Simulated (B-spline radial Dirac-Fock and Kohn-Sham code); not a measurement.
Rn⁺, configuration [Xe] 4f14 5d10 6s2 6p5. Computed with a B-spline radial code: independent-particle rates on relativistic LDA orbitals of the hole state (multipoles to L = 3), energies from Dirac–Fock ΔSCF.

What should this plot look like? X-ray emission lines that fill a K (1s) hole, broadened by a Lorentzian of 110 eV full width, on a logarithmic intensity axis. Multiplet splitting by the open shell is left out.

The strongest line is K-L3 (Kα1) at 83.780 keV with 48.8 % of the photons, then K-L2 (Kα2) at 81.062 keV (30 %), K-M3 (Kβ1) at 94.855 keV (11 %), K-M2 (Kβ3) at 94.234 keV (5.4 %), K-N3 at 97.594 keV (2.7 %). The hole has a width of 71.0 eV and a fluorescence yield of 0.974.

Here it is:

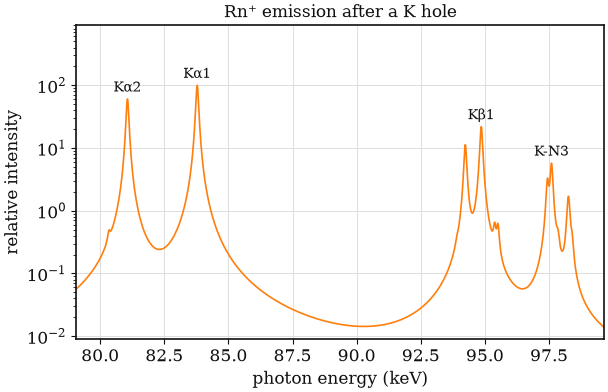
